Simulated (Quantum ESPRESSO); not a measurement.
# Dipole at the next field: Cl-SiSi-Cl chair, 1 layer

**Set-up.** Quantum ESPRESSO 7.5, PBEsol, GBRV ultrasoft; sawtooth field along the normal with dipole correction, ions clamped, threshold 1e-9 Ry; cell area 13.466 Å².

| field (V/Å) | dipole (e Å a cell) |
| --- | --- |
| 0 | −0.00002 |
| 0.1 | 0.04181 |
| 0.2 | 0.08359 |

To predict: What is the dipole at 0.4 V/Å, and what electrostatic thickness 4πα/A follows from the rows?

By hand: The slope is (0.08359 − (−0.00002))/0.2 = 0.4180 e Å²/V, so 4πα/A = 180.95 × 0.4180/13.466 = 5.62 Å. Linear response gives p = −0.00002 + 0.4180 × (0.4) = 0.16720 e Å; a parabola through the three rows gives 0.16700.

**Check.** p = 0.16730 e Å. The line misses by 0.1 % of the induced dipole and the parabola by 0.2 %. The response is linear over this range.

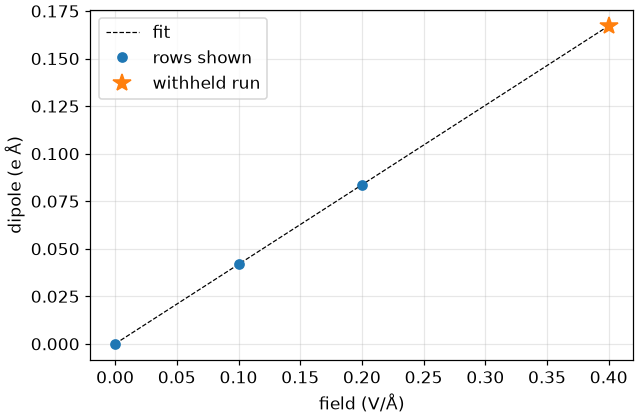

The rows shown, the fit and the withheld run.

Caveats: Electrons alone respond; local and semilocal functionals tend to overscreen.

Measured cost of this study's runs, whether or not they are used above (Quantum ESPRESSO's pw.x, SCF, PBEsol, SiCl, 4 atoms, k-mesh 12×12×1, cutoff 40 Ry): 4 runs, 42 to 50 s each, on 4 MPI ranks of Intel Xeon Platinum 8488C (Sapphire Rapids), shared host.
